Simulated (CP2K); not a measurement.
**Si4H8O (SMILES O[Si]1([SiH3])[SiH2][SiH2]1) at PM6**

What is the energy change on altering one bond length of Si4H8O at PM6? 

Program for the calculation: CP2K 2026.2.

3 further runs of the same task are left out: 3 set aside as unsound or not needed.

**1. The structure to begin with**

Si4H8O has 13 atoms, charge 0, and is taken as a singlet. As SMILES, `O[Si]1([SiH3])[SiH2][SiH2]1`. The shape comes from a force field and isn't a relaxed structure. This is one conformer, not always the lowest.

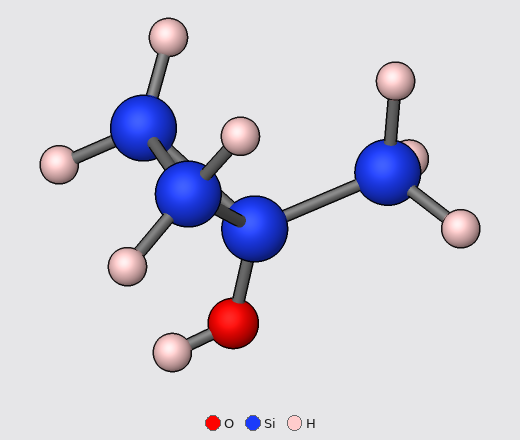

Viewed from a chosen angle; oxygen red, silicon blue, hydrogen pink.

**2. The energy at PM6**

gas.inp

```
&FORCE_EVAL
  METHOD QUICKSTEP
  &DFT
    CHARGE 0
    MULTIPLICITY 1
    &QS
      METHOD PM6
      EPS_DEFAULT 1.0E-10
      &SE
        &COULOMB
          CUTOFF [angstrom] 50
          RC_RANGE [angstrom] 0
        &END COULOMB
        &EXCHANGE
          CUTOFF [angstrom] 50
          RC_RANGE [angstrom] 0
        &END EXCHANGE
      &END SE
    &END QS
    &POISSON
      PERIODIC NONE
      POISSON_SOLVER ANALYTIC
    &END POISSON
    &SCF
      SCF_GUESS ATOMIC
      EPS_SCF 1.0E-06
      MAX_SCF 150
      ADDED_MOS 8
      &DIAGONALIZATION
        ALGORITHM STANDARD
      &END DIAGONALIZATION
      &MIXING
        METHOD DIRECT_P_MIXING
        ALPHA 0.4
      &END MIXING
    &END SCF
    &PRINT
      &MOMENTS
        PERIODIC F
        REFERENCE COM
        MAX_MOMENT 1
      &END MOMENTS
      &MO ON
        ENERGIES T
        OCCUPATION_NUMBERS T
        NDIGITS 6
        &EACH
          QS_SCF 0
        &END EACH
        ADD_LAST NUMERIC
      &END MO
      &HIRSHFELD OFF
      &END HIRSHFELD
    &END PRINT
  &END DFT
  # structure
  &SUBSYS
    &CELL
      ABC [angstrom] 14.8 15.1 16.2
      PERIODIC NONE
    &END CELL
    &COORD
      UNIT bohr
      O     -4.0054635     1.3226193     0.2133501
      Si    -1.2154718     0.2282789     0.3280565
      Si    -0.1292573    -2.1799881     3.5645904
      Si     0.6863485    -0.7863150    -3.3890348
      Si     1.8657266     2.6686712    -1.2906829
      H     -4.5663342     2.4882024    -1.2464634
      H      2.6478842    -3.0245067     3.3372563
      H     -1.5971965    -4.4512499     3.7537520
      H     -0.2679632    -0.7532448     6.0985241
      H     -1.0297118    -0.2987657    -5.6113528
      H      2.2986629    -2.9886019    -3.3482167
      H      4.4264945     2.5212726    -0.0088817
      H      0.9244540     5.1876762    -2.3729291
    &END COORD
    &TOPOLOGY
      &CENTER_COORDINATES
      &END CENTER_COORDINATES
    &END TOPOLOGY
  &END SUBSYS
&END FORCE_EVAL

&GLOBAL
  PROJECT gas
  RUN_TYPE ENERGY
  PRINT_LEVEL MEDIUM
&END GLOBAL
```

Launch:

```bash
$ OMP_NUM_THREADS=1 cp2k.psmp -i gas.inp -o gas.out
```

The log of the run:

```text
CP2K| version string:                                       CP2K version 2026.2
[...]
 GLOBAL| Method name                                                        CP2K
[...]
 GLOBAL| Run type                                                         ENERGY
[...]
                             - Atoms:                                         13
[...]
                             - Spherical basis functions:                     48
[...]
 Number of electrons:                                                         30
[...]
     1 P_Mix/Diag. 0.40E+00    0.0     0.79500500       -18.9436244635 -1.89E+01
[...]
    20 DIIS/Diag.  0.79E-07    0.0     0.00000048       -25.3939964142 -7.78E-12
  *** SCF run converged in    20 steps ***
  Core-core repulsion energy [eV]:                           1624.14922192437507
  Core Hamiltonian energy [eV]:                             -1067.01151582030479
  Two-electron integral energy [eV]:                        -2496.28698036578999
  Electronic energy [eV]:                                   -2315.15500600319956
  Total energy [eV]:                                         -691.00578407882472
  Atomic reference energy [eV]:                               690.27446506478202
  Heat of formation [kcal/mol]:                               -16.86461843988951
[...]
 SE_DIPOLE| Moment [Debye]          0.54965890      -1.09062995       1.36020350
 SE_DIPOLE| Derivative [a.u.]       0.00000000       0.00000000       0.00000000
 ENERGY| Total FORCE_EVAL ( QS ) energy [hartree]            -25.393996414200529
[...]
```

Run time: 0.3 s. Hardware: 1 thread of Arm Neoverse V1, shared host.

**3. The distorted shape, same level**

mol.inp

```
&GLOBAL
   PROJECT mol
   RUN_TYPE ENERGY
   PRINT_LEVEL MEDIUM
&END

&FORCE_EVAL
   METHOD QUICKSTEP
   &DFT
      &QS
         METHOD PM6
         EPS_DEFAULT 1.0E-10
         &SE
            &COULOMB
               CUTOFF [angstrom] 50
               RC_RANGE [angstrom] 0
            &END
            &EXCHANGE
               CUTOFF [angstrom] 50
               RC_RANGE [angstrom] 0
            &END
         &END
      &END
      # cluster boundary conditions
      &POISSON
         PERIODIC NONE
         POISSON_SOLVER ANALYTIC
      &END
      # self-consistent field
      &SCF
         SCF_GUESS ATOMIC
         EPS_SCF 1.0E-06
         MAX_SCF 150
         ADDED_MOS 8
         &DIAGONALIZATION
            ALGORITHM STANDARD
         &END
         &MIXING
            METHOD DIRECT_P_MIXING
            ALPHA 0.4
         &END
      &END
      &PRINT
         &MOMENTS
            PERIODIC F
            REFERENCE COM
            MAX_MOMENT 1
         &END
         &MO ON
            ENERGIES T
            OCCUPATION_NUMBERS T
            NDIGITS 6
            &EACH
               QS_SCF 0
            &END
            ADD_LAST NUMERIC
         &END
         &HIRSHFELD OFF
         &END
      &END
   &END
   &SUBSYS
      &CELL
         ABC 15 15.1 16.2
         PERIODIC NONE
      &END
      &COORD
         UNIT bohr
         O     -4.5176719     1.3521028    -0.0430385
         Si    -1.7276802     0.2577624     0.0716679
         Si    -0.6414656    -2.1505046     3.3082018
         Si     0.1741402    -0.7568315    -3.6454234
         Si     1.3535182     2.6981547    -1.5470715
         H     -5.0785426     2.5176859    -1.5028519
         H      2.1356759    -2.9950232     3.0808677
         H     -2.1094049    -4.4217664     3.4973634
         H     -0.7801715    -0.7237613     5.8421356
         H     -1.5419201    -0.2692822    -5.8677413
         H      1.7864545    -2.9591184    -3.6046053
         H      4.4264945     2.5212726    -0.0088817
         H      0.4122456     5.2171597    -2.6293177
      &END
      &TOPOLOGY
         &CENTER_COORDINATES
         &END
      &END
   &END
&END
```

Launch:

```bash
$ OMP_NUM_THREADS=1 cp2k.psmp mol.inp > mol.out
```

The log of the run:

```text
CP2K| version string:                                       CP2K version 2026.2
[...]
 GLOBAL| Method name                                                        CP2K
[...]
 GLOBAL| Run type                                                         ENERGY
[...]
                             - Atoms:                                         13
[...]
                             - Spherical basis functions:                     48
[...]
 Number of electrons:                                                         30
[...]
     1 P_Mix/Diag. 0.40E+00    0.0     0.79923777       -18.9981558343 -1.90E+01
[...]
    20 DIIS/Diag.  0.11E-06    0.0     0.00000092       -25.3735560923 -1.29E-11
  *** SCF run converged in    20 steps ***
  Core-core repulsion energy [eV]:                           1616.94962229443945
  Core Hamiltonian energy [eV]:                             -1065.47398342279962
  Two-electron integral energy [eV]:                        -2483.85042700991971
  Electronic energy [eV]:                                   -2307.39919692775948
  Total energy [eV]:                                         -690.44957463332014
  Atomic reference energy [eV]:                               690.27446506478202
  Heat of formation [kcal/mol]:                                -4.03812290103475
[...]
 SE_DIPOLE| Moment [Debye]          0.53924185      -0.85535361       1.28271754
 SE_DIPOLE| Derivative [a.u.]       0.00000000       0.00000000       0.00000000
 ENERGY| Total FORCE_EVAL ( QS ) energy [hartree]            -25.373556092295672
[...]
```

It took 0.3 s on 1 thread of Arm Neoverse V1, shared host.

**4. Summary of results**

Level: PM6.

```
                                                           quantity           value
                                          first shape: total energy    -25.39400 Eh
                                         first shape: dipole moment          1.83 D
                                           first shape: HOMO energy        -7.68 eV
                                           first shape: LUMO energy        -1.49 eV
                                         first shape: HOMO–LUMO gap         6.18 eV
                                     first shape: heat of formation  -16.9 kcal/mol
                                      distorted shape: total energy    -25.37356 Eh
                                     distorted shape: dipole moment          1.63 D
                                       distorted shape: HOMO energy        -7.70 eV
                                       distorted shape: LUMO energy        -1.51 eV
                                     distorted shape: HOMO–LUMO gap         6.20 eV
                                 distorted shape: heat of formation   -4.0 kcal/mol
energy change with the Si5–H12 bond stretched from 1.517 to 1.821 Å        0.556 eV
```

What this shows: With the Si5–H12 bond stretched from 1.517 to 1.821 Å the energy rises by 0.56 eV (12.8 kcal/mol). The first shape isn't relaxed at this level, so the change isn't measured from a minimum.
